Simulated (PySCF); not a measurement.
**Me2Se: NMR shifts at several levels of theory**

How much do the NMR shifts of Me2Se (`C[Se]C`) depend on the level of theory, and what does each level cost?

The runs use PySCF 2.14.0, with density-fitted response routines of our own; the level of theory stands in each step. All values are computed, except where a source is named. Atoms are numbered from 0 throughout.

### Step 1. The starting structure

9 atoms, charge 0, multiplicity 1; geometry from: GFN2-xTB.

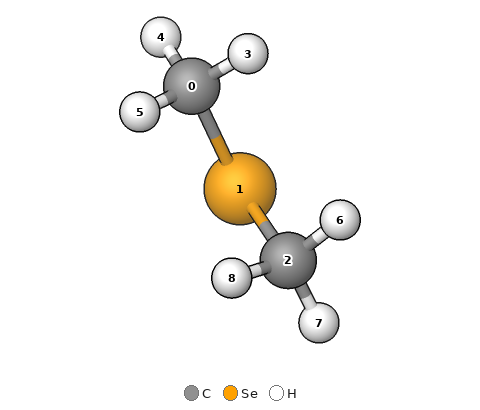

The starting geometry (carbon grey, selenium orange, hydrogen white), atoms numbered.

### Step 2. NMR shieldings: PBE0/def2-TZVPP

Job settings and geometry (Å):

```
{"job": {"kind": "nmr", "xc": "PBE0", "basis": "def2-TZVPP", "pop": false}, "charge": 0, "multiplicity": 1}
C      1.373310     0.400594     0.346614
Se     0.087918     0.594959    -1.109922
C     -1.369880    -0.393777    -0.268068
H      1.571869    -0.655923     0.510757
H      2.286487     0.908174     0.049616
H      0.967047     0.857036     1.246283
H     -1.046185    -1.414353    -0.076726
H     -2.209880    -0.391070    -0.956725
H     -1.647125     0.100353     0.660232
```

With the program's defaults for keys left out, this is: GIAO PBE0/def2-TZVPP NMR shielding, non-relativistic, gas phase.

The run is started by

```console
OMP_NUM_THREADS=1 python probes_run.py task.json out
```

This one command runs all jobs of the session in turn.

What it wrote:

```text
coarse grid: 32528 points
cycle   1  E = -2480.9978306287  dE = -8.840e-01  |g| = 3.596e-01  |ddm| = 2.182e+00
cycle   2  E = -2480.9990235191  dE = -1.193e-03  |g| = 3.273e-01  |ddm| = 4.320e-01
cycle   3  E = -2481.0177182463  dE = -1.869e-02  |g| = 6.172e-02  |ddm| = 2.060e-01
cycle   4  E = -2481.0187839974  dE = -1.066e-03  |g| = 9.903e-03  |ddm| = 6.191e-02
cycle   5  E = -2481.0188148685  dE = -3.087e-05  |g| = 2.532e-03  |ddm| = 1.093e-02
cycle   6  E = -2481.0188162974  dE = -1.429e-06  |g| = 6.154e-04  |ddm| = 2.435e-03
final grid: 67728 points
cycle   7  E = -2481.0188215542  dE = -4.493e-08  |g| = 6.453e-04  |ddm| = 2.804e-03
cycle   8  E = -2481.0188215465  dE =  7.643e-09  |g| = 6.688e-04  |ddm| = 8.546e-04
cycle   9  E = -2481.0188216174  dE = -7.088e-08  |g| = 4.404e-05  |ddm| = 4.239e-04
cycle  10  E = -2481.0188216179  dE = -4.602e-10  |g| = 5.203e-06  |ddm| = 3.347e-05
converged SCF energy = -2481.0188216179

GIAO shielding tensors (ppm)
atom      isotropic    diamagn.    paramagn.     s11        s22        s33       span
  0 C      172.296     249.201     -76.905    154.527    171.790    190.572     36.046
  1 Se    1819.262    2999.660   -1180.398   1574.668   1614.275   2268.843    694.176
  2 C      172.294     249.223     -76.929    154.517    171.862    190.502     35.985
  3 H       29.667      30.184      -0.517     23.869     27.399     37.735     13.866
  4 H       30.028      28.919       1.109     24.687     26.681     38.715     14.028
  5 H       29.666      30.158      -0.491     23.869     27.395     37.735     13.867
  6 H       29.656      30.194      -0.538     23.851     27.390     37.727     13.877
  7 H       30.025      28.940       1.085     24.685     26.680     38.709     14.024
  8 H       29.663      30.173      -0.509     23.862     27.399     37.729     13.868
```

Wall time 11 s (1 thread, shared host).

Shifts follow as δ = σ(reference) − σ, with reference shieldings (ppm) from runs at the same level and on the same kind of geometry: 77Se Me2Se 1819. The references are single molecules in the gas phase. This molecule is itself the reference for 77Se, where its shift is zero by definition. Atoms listed in one row are averaged.

```csv
atoms,environment,σ (ppm),δ (ppm)
"C0, C2",methyl carbon bonded to Se,172.3,–
"H3, H4, H5, H6, H7, H8",hydrogen on a methyl carbon bonded to Se,29.78,–
Se1,selenium bonded to 2 C,1819,0
```

### Step 3. NMR shieldings: PBE0/aug-pcSseg-1

The job, as its differences from that of step 2:

```diff
@@ -1,2 +1,2 @@
-{"job": {"kind": "nmr", "xc": "PBE0", "basis": "def2-TZVPP", "pop": false}, "charge": 0, "multiplicity": 1}
+{"job": {"kind": "nmr", "xc": "PBE0", "basis": "aug-pcSseg-1", "pop": false}, "charge": 0, "multiplicity": 1}
 C      1.373310     0.400594     0.346614
```

Method: GIAO PBE0/aug-pcSseg-1 NMR shielding, non-relativistic, gas phase.

What it wrote:

```text
coarse grid: 32528 points
cycle   1  E = -2480.6985264403  dE = -1.000e+00  |g| = 7.013e-01  |ddm| = 3.581e+00
cycle   2  E = -2480.7007057875  dE = -2.179e-03  |g| = 4.627e-01  |ddm| = 6.541e-01
cycle   3  E = -2480.7205729287  dE = -1.987e-02  |g| = 1.315e-01  |ddm| = 4.345e-01
cycle   4  E = -2480.7241926075  dE = -3.620e-03  |g| = 2.699e-02  |ddm| = 1.830e-01
cycle   5  E = -2480.7244173328  dE = -2.247e-04  |g| = 1.350e-03  |ddm| = 4.097e-02
cycle   6  E = -2480.7244177089  dE = -3.762e-07  |g| = 4.695e-04  |ddm| = 3.554e-03
final grid: 67728 points
cycle   7  E = -2480.7243990836  dE = -4.415e-08  |g| = 5.311e-04  |ddm| = 3.850e-03
cycle   8  E = -2480.7243990802  dE =  3.342e-09  |g| = 6.164e-04  |ddm| = 1.582e-03
cycle   9  E = -2480.7243991266  dE = -4.631e-08  |g| = 3.250e-05  |ddm| = 7.457e-04
cycle  10  E = -2480.7243991268  dE = -2.683e-10  |g| = 9.376e-06  |ddm| = 5.291e-05
converged SCF energy = -2480.7243991268

GIAO shielding tensors (ppm)
atom      isotropic    diamagn.    paramagn.     s11        s22        s33       span
  0 C      169.966     268.141     -98.176    152.186    169.935    187.776     35.590
  1 Se    1740.449    3000.791   -1260.342   1505.989   1509.556   2205.802    699.813
  2 C      169.962     268.153     -98.191    152.175    170.006    187.705     35.530
  3 H       29.553      31.292      -1.738     23.697     27.212     37.750     14.052
  4 H       29.945      29.774       0.172     24.497     26.703     38.637     14.140
  5 H       29.553      31.242      -1.690     23.698     27.210     37.751     14.053
  6 H       29.542      31.299      -1.757     23.680     27.204     37.743     14.063
  7 H       29.943      29.817       0.126     24.495     26.702     38.631     14.136
  8 H       29.549      31.255      -1.706     23.690     27.213     37.745     14.054
```

Wall time 7.4 s (1 thread, shared host).

Key values: δ C0 17.4, Se1 0, H3 1.98 ppm (means over like atoms).

### Step 4. NMR shieldings: PBE0/Sadlej pVTZ

The job, as its differences from that of step 3:

```diff
@@ -1,2 +1,2 @@
-{"job": {"kind": "nmr", "xc": "PBE0", "basis": "aug-pcSseg-1", "pop": false}, "charge": 0, "multiplicity": 1}
+{"job": {"kind": "nmr", "xc": "PBE0", "basis": "Sadlej pVTZ", "pop": false}, "charge": 0, "multiplicity": 1}
 C      1.373310     0.400594     0.346614
```

Level: GIAO PBE0/Sadlej pVTZ NMR shielding, non-relativistic, gas phase.

What it wrote:

```text
coarse grid: 32528 points
cycle   1  E = -2480.9254989283  dE = -3.048e+00  |g| = 7.664e-01  |ddm| = 7.051e+03
cycle   2  E = -2480.9261071827  dE = -6.083e-04  |g| = 6.537e-01  |ddm| = 1.381e+00
cycle   3  E = -2480.9518231886  dE = -2.572e-02  |g| = 9.327e-02  |ddm| = 7.096e-01
cycle   4  E = -2480.9533115210  dE = -1.488e-03  |g| = 3.090e-02  |ddm| = 1.898e-01
cycle   5  E = -2480.9535512823  dE = -2.398e-04  |g| = 2.852e-03  |ddm| = 5.122e-02
cycle   6  E = -2480.9535525526  dE = -1.270e-06  |g| = 7.834e-04  |ddm| = 5.828e-03
final grid: 67728 points
cycle   7  E = -2480.9535449020  dE = -5.025e-08  |g| = 8.771e-04  |ddm| = 8.053e-03
cycle   8  E = -2480.9535448835  dE =  1.854e-08  |g| = 1.021e-03  |ddm| = 2.544e-03
cycle   9  E = -2480.9535450432  dE = -1.597e-07  |g| = 6.322e-05  |ddm| = 1.200e-03
cycle  10  E = -2480.9535450443  dE = -1.084e-09  |g| = 2.201e-05  |ddm| = 1.371e-04
cycle  11  E = -2480.9535450444  dE = -8.731e-11  |g| = 1.080e-06  |ddm| = 3.156e-05
converged SCF energy = -2480.9535450444

GIAO shielding tensors (ppm)
atom      isotropic    diamagn.    paramagn.     s11        s22        s33       span
  0 C      184.013     147.286      36.727    165.230    181.685    205.124     39.895
  1 Se    1772.384    2982.214   -1209.830   1544.142   1554.789   2218.222    674.080
  2 C      184.006     147.432      36.575    165.203    181.748    205.067     39.864
  3 H       30.029      19.930      10.099     24.366     27.628     38.095     13.728
  4 H       30.290      23.607       6.683     25.064     27.005     38.802     13.739
  5 H       30.029      20.112       9.917     24.367     27.624     38.097     13.731
  6 H       30.018      19.927      10.091     24.348     27.620     38.087     13.739
  7 H       30.288      23.558       6.730     25.062     27.005     38.796     13.734
  8 H       30.026      20.083       9.943     24.359     27.626     38.092     13.733
```

Wall time 9 s (1 thread, shared host).

In short: δ C0 13.4, Se1 0, H3 1.97 ppm (means over like atoms).

### Step 5. Nuclear shieldings: PBE0/ANO-RCC-VDZP

The job, as its differences from that of step 4:

```diff
@@ -1,2 +1,2 @@
-{"job": {"kind": "nmr", "xc": "PBE0", "basis": "Sadlej pVTZ", "pop": false}, "charge": 0, "multiplicity": 1}
+{"job": {"kind": "nmr", "xc": "PBE0", "basis": "ANO-RCC-VDZP", "pop": false}, "charge": 0, "multiplicity": 1}
 C      1.373310     0.400594     0.346614
```

Method: GIAO PBE0/ANO-RCC-VDZP NMR shielding, non-relativistic, gas phase.

ANO-RCC is contracted for a relativistic Hamiltonian, so without one its core functions misfit and properties at heavier nuclei are off.

What it wrote:

```text
coarse grid: 32528 points
cycle   1  E = -2462.4433493359  dE = -3.055e-02  |g| = 2.734e-01  |ddm| = 3.931e+00
cycle   2  E = -2462.4426759495  dE =  6.734e-04  |g| = 2.688e-01  |ddm| = 4.786e-01
cycle   3  E = -2462.4604618692  dE = -1.779e-02  |g| = 4.411e-02  |ddm| = 2.897e-01
cycle   4  E = -2462.4610781604  dE = -6.163e-04  |g| = 8.366e-03  |ddm| = 7.035e-02
cycle   5  E = -2462.4611018293  dE = -2.367e-05  |g| = 1.676e-03  |ddm| = 1.475e-02
cycle   6  E = -2462.4611024276  dE = -5.984e-07  |g| = 4.099e-04  |ddm| = 2.305e-03
final grid: 67728 points
cycle   7  E = -2462.4611716692  dE = -2.083e-08  |g| = 3.875e-04  |ddm| = 1.311e-03
cycle   8  E = -2462.4611716754  dE = -6.166e-09  |g| = 3.629e-04  |ddm| = 9.102e-04
cycle   9  E = -2462.4611717107  dE = -3.527e-08  |g| = 1.522e-05  |ddm| = 4.520e-04
cycle  10  E = -2462.4611717108  dE = -7.458e-11  |g| = 4.016e-06  |ddm| = 2.335e-05
converged SCF energy = -2462.4611717108

GIAO shielding tensors (ppm)
atom      isotropic    diamagn.    paramagn.     s11        s22        s33       span
  0 C      175.210     240.038     -64.828    157.348    174.485    193.797     36.449
  1 Se    1849.867    3090.340   -1240.474   1547.128   1658.020   2344.452    797.324
  2 C      175.212     240.061     -64.849    157.344    174.563    193.727     36.383
  3 H       29.745      29.765      -0.019     23.782     27.526     37.928     14.146
  4 H       30.041      29.010       1.031     24.451     26.884     38.790     14.339
  5 H       29.745      29.736       0.009     23.784     27.522     37.929     14.145
  6 H       29.735      29.767      -0.033     23.764     27.518     37.921     14.157
  7 H       30.039      29.025       1.014     24.448     26.884     38.784     14.336
  8 H       29.742      29.753      -0.011     23.775     27.527     37.924     14.148
```

Wall time 5.8 s (1 thread, shared host).

In short: δ C0 15.2, Se1 0, H3 1.92 ppm (means over like atoms).

### Step 6. Nuclear shieldings: PBE0/pcseg-1

The job, as its differences from that of step 5:

```diff
@@ -1,2 +1,2 @@
-{"job": {"kind": "nmr", "xc": "PBE0", "basis": "ANO-RCC-VDZP", "pop": false}, "charge": 0, "multiplicity": 1}
+{"job": {"kind": "nmr", "xc": "PBE0", "basis": "pcseg-1", "pop": false}, "charge": 0, "multiplicity": 1}
 C      1.373310     0.400594     0.346614
```

With the program's defaults for keys left out, this is: GIAO PBE0/pcseg-1 NMR shielding, non-relativistic, gas phase.

What it wrote:

```text
coarse grid: 32528 points
cycle   1  E = -2480.6770901573  dE = -9.307e-01  |g| = 1.988e-01  |ddm| = 2.785e+00
cycle   2  E = -2480.6804665939  dE = -3.376e-03  |g| = 1.826e-01  |ddm| = 4.457e-01
cycle   3  E = -2480.6889640830  dE = -8.497e-03  |g| = 3.188e-02  |ddm| = 1.725e-01
cycle   4  E = -2480.6892542159  dE = -2.901e-04  |g| = 1.042e-02  |ddm| = 5.411e-02
cycle   5  E = -2480.6892871475  dE = -3.293e-05  |g| = 1.358e-03  |ddm| = 1.748e-02
cycle   6  E = -2480.6892876218  dE = -4.743e-07  |g| = 3.114e-04  |ddm| = 2.227e-03
final grid: 67728 points
cycle   7  E = -2480.6892713721  dE = -2.447e-08  |g| = 2.507e-04  |ddm| = 1.063e-03
cycle   8  E = -2480.6892713785  dE = -6.442e-09  |g| = 2.038e-04  |ddm| = 6.981e-04
cycle   9  E = -2480.6892713901  dE = -1.154e-08  |g| = 1.452e-05  |ddm| = 3.282e-04
cycle  10  E = -2480.6892713902  dE = -8.413e-11  |g| = 3.718e-06  |ddm| = 2.023e-05
converged SCF energy = -2480.6892713902

GIAO shielding tensors (ppm)
atom      isotropic    diamagn.    paramagn.     s11        s22        s33       span
  0 C      179.249     246.245     -66.996    161.545    177.703    198.500     36.955
  1 Se    1780.486    2998.535   -1218.049   1538.194   1560.091   2243.171    704.978
  2 C      179.250     246.268     -67.018    161.536    177.778    198.436     36.900
  3 H       29.776      29.491       0.285     23.839     27.371     38.117     14.278
  4 H       30.109      28.608       1.500     24.467     26.790     39.068     14.601
  5 H       29.776      29.464       0.311     23.840     27.369     38.118     14.278
  6 H       29.765      29.493       0.272     23.821     27.363     38.110     14.289
  7 H       30.106      28.624       1.482     24.465     26.789     39.063     14.597
  8 H       29.772      29.483       0.289     23.832     27.373     38.112     14.280
```

Wall time 3.2 s (1 thread, shared host).

Key values: δ C0 17.7, Se1 0, H3 1.99 ppm (means over like atoms).

### Step 7. NMR shieldings: HF/pcSseg-1

The job, as its differences from that of step 6:

```diff
@@ -1,2 +1,2 @@
-{"job": {"kind": "nmr", "xc": "PBE0", "basis": "pcseg-1", "pop": false}, "charge": 0, "multiplicity": 1}
+{"job": {"kind": "nmr", "xc": "HF", "basis": "pcSseg-1", "pop": false}, "charge": 0, "multiplicity": 1}
 C      1.373310     0.400594     0.346614
```

Method: GIAO HF/pcSseg-1 NMR shielding, non-relativistic, gas phase.

What it wrote:

```text
final grid: 67728 points
cycle   1  E = -2478.7288171802  dE = -8.909e-01  |g| = 4.502e-01  |ddm| = 2.550e+00
cycle   2  E = -2478.7635508649  dE = -3.473e-02  |g| = 1.632e-01  |ddm| = 3.907e-01
cycle   3  E = -2478.7686675625  dE = -5.117e-03  |g| = 3.519e-02  |ddm| = 1.224e-01
cycle   4  E = -2478.7691779737  dE = -5.104e-04  |g| = 9.517e-03  |ddm| = 3.924e-02
cycle   5  E = -2478.7692113155  dE = -3.334e-05  |g| = 2.491e-03  |ddm| = 1.131e-02
cycle   6  E = -2478.7692141123  dE = -2.797e-06  |g| = 8.306e-04  |ddm| = 3.517e-03
cycle   7  E = -2478.7692144634  dE = -3.511e-07  |g| = 2.126e-04  |ddm| = 1.668e-03
cycle   8  E = -2478.7692144888  dE = -2.539e-08  |g| = 3.947e-05  |ddm| = 4.540e-04
cycle   9  E = -2478.7692144898  dE = -1.056e-09  |g| = 7.183e-06  |ddm| = 1.151e-04
cycle  10  E = -2478.7692144899  dE = -3.729e-11  |g| = 1.646e-06  |ddm| = 2.302e-05
converged SCF energy = -2478.7692144899

GIAO shielding tensors (ppm)
atom      isotropic    diamagn.    paramagn.     s11        s22        s33       span
  0 C      179.682     245.493     -65.811    163.850    182.392    192.806     28.956
  1 Se    1956.243    2998.172   -1041.929   1695.529   1738.491   2434.707    739.178
  2 C      179.680     245.517     -65.838    163.837    182.463    192.740     28.903
  3 H       30.179      29.786       0.394     23.877     27.771     38.890     15.013
  4 H       30.455      29.085       1.371     24.384     26.891     40.091     15.707
  5 H       30.178      29.764       0.415     23.876     27.769     38.890     15.014
  6 H       30.168      29.786       0.382     23.859     27.763     38.881     15.023
  7 H       30.452      29.098       1.354     24.381     26.890     40.085     15.704
  8 H       30.176      29.782       0.393     23.869     27.774     38.884     15.015
```

Wall time 2 s (1 thread, shared host).

Key values: δ C0 13.7, Se1 0, H3 1.88 ppm (means over like atoms).

### Step 8. Shielding tensors: LDA/pcSseg-1

The job, as its differences from that of step 7:

```diff
@@ -1,2 +1,2 @@
-{"job": {"kind": "nmr", "xc": "HF", "basis": "pcSseg-1", "pop": false}, "charge": 0, "multiplicity": 1}
+{"job": {"kind": "nmr", "xc": "LDA", "basis": "pcSseg-1", "pop": false}, "charge": 0, "multiplicity": 1}
 C      1.373310     0.400594     0.346614
```

Method: GIAO LDA/pcSseg-1 NMR shielding, non-relativistic, gas phase.

What it wrote:

```text
coarse grid: 32528 points
cycle   1  E = -2476.8671291309  dE = -9.981e-01  |g| = 9.874e-01  |ddm| = 2.688e+00
cycle   2  E = -2476.7657105818  dE =  1.014e-01  |g| = 1.003e+00  |ddm| = 9.612e-01
cycle   3  E = -2476.9068767955  dE = -1.412e-01  |g| = 3.539e-01  |ddm| = 9.328e-01
cycle   4  E = -2476.9399446590  dE = -3.307e-02  |g| = 5.031e-02  |ddm| = 4.015e-01
cycle   5  E = -2476.9406571670  dE = -7.125e-04  |g| = 7.121e-03  |ddm| = 7.262e-02
cycle   6  E = -2476.9406719527  dE = -1.479e-05  |g| = 2.761e-03  |ddm| = 1.253e-02
cycle   7  E = -2476.9406733774  dE = -1.425e-06  |g| = 4.737e-04  |ddm| = 3.505e-03
final grid: 67728 points
cycle   8  E = -2476.9406418084  dE = -4.793e-09  |g| = 6.281e-04  |ddm| = 1.503e-03
cycle   9  E = -2476.9406417712  dE =  3.720e-08  |g| = 8.512e-04  |ddm| = 1.518e-03
cycle  10  E = -2476.9406418705  dE = -9.931e-08  |g| = 3.672e-05  |ddm| = 7.886e-04
cycle  11  E = -2476.9406418708  dE = -2.865e-10  |g| = 2.088e-05  |ddm| = 6.034e-05
converged SCF energy = -2476.9406418708

GIAO shielding tensors (ppm)
atom      isotropic    diamagn.    paramagn.     s11        s22        s33       span
  0 C      165.385     249.387     -84.002    145.254    164.702    186.198     40.945
  1 Se    1656.097    2996.319   -1340.222   1395.993   1436.538   2135.759    739.766
  2 C      165.378     249.409     -84.032    145.239    164.774    186.120     40.881
  3 H       29.184      29.795      -0.611     23.273     26.890     37.388     14.114
  4 H       29.590      28.608       0.982     24.089     26.258     38.423     14.334
  5 H       29.184      29.763      -0.579     23.276     26.888     37.389     14.114
  6 H       29.173      29.794      -0.622     23.255     26.882     37.380     14.125
  7 H       29.587      28.624       0.963     24.087     26.258     38.417     14.330
  8 H       29.180      29.780      -0.600     23.267     26.892     37.383     14.115
```

Wall time 4.6 s (1 thread, shared host).

Key values: δ C0 17.9, Se1 0, H3 1.96 ppm (means over like atoms).

### Step 9. NMR shieldings: PBE/pcSseg-1

The job, as its differences from that of step 8:

```diff
@@ -1,2 +1,2 @@
-{"job": {"kind": "nmr", "xc": "LDA", "basis": "pcSseg-1", "pop": false}, "charge": 0, "multiplicity": 1}
+{"job": {"kind": "nmr", "xc": "PBE", "basis": "pcSseg-1", "pop": false}, "charge": 0, "multiplicity": 1}
 C      1.373310     0.400594     0.346614
```

Method: GIAO PBE/pcSseg-1 NMR shielding, non-relativistic, gas phase.

What it wrote:

```text
coarse grid: 32528 points
cycle   1  E = -2480.5708736858  dE = -1.000e+00  |g| = 9.069e-01  |ddm| = 2.698e+00
cycle   2  E = -2480.4842588958  dE =  8.661e-02  |g| = 9.205e-01  |ddm| = 9.276e-01
cycle   3  E = -2480.6082582173  dE = -1.240e-01  |g| = 3.112e-01  |ddm| = 8.812e-01
cycle   4  E = -2480.6340803871  dE = -2.582e-02  |g| = 4.570e-02  |ddm| = 3.631e-01
cycle   5  E = -2480.6346722240  dE = -5.918e-04  |g| = 5.014e-03  |ddm| = 6.294e-02
cycle   6  E = -2480.6346804124  dE = -8.188e-06  |g| = 1.664e-03  |ddm| = 8.337e-03
final grid: 67728 points
cycle   7  E = -2480.6346551811  dE =  2.006e-07  |g| = 2.040e-03  |ddm| = 3.764e-03
cycle   8  E = -2480.6346545593  dE =  6.218e-07  |g| = 2.662e-03  |ddm| = 4.068e-03
cycle   9  E = -2480.6346559653  dE = -1.406e-06  |g| = 3.881e-04  |ddm| = 2.201e-03
cycle  10  E = -2480.6346560071  dE = -4.179e-08  |g| = 4.913e-05  |ddm| = 4.327e-04
cycle  11  E = -2480.6346560075  dE = -4.211e-10  |g| = 2.830e-06  |ddm| = 4.410e-05
converged SCF energy = -2480.6346560075

GIAO shielding tensors (ppm)
atom      isotropic    diamagn.    paramagn.     s11        s22        s33       span
  0 C      164.301     248.010     -83.709    145.820    163.195    183.887     38.066
  1 Se    1654.828    2997.202   -1342.375   1412.817   1431.615   2120.051    707.234
  2 C      164.297     248.033     -83.736    145.810    163.268    183.814     38.003
  3 H       29.541      30.101      -0.561     23.784     27.239     37.599     13.815
  4 H       29.947      28.885       1.062     24.622     26.659     38.561     13.939
  5 H       29.541      30.068      -0.527     23.786     27.237     37.600     13.814
  6 H       29.530      30.101      -0.571     23.766     27.232     37.592     13.826
  7 H       29.945      28.903       1.042     24.620     26.659     38.555     13.935
  8 H       29.537      30.085      -0.548     23.778     27.240     37.594     13.816
```

Run time: 6 s. Hardware: 1 thread, shared host.

Key values: δ C0 18.3, Se1 0, H3 1.97 ppm (means over like atoms).

[end of part 1 of 2]
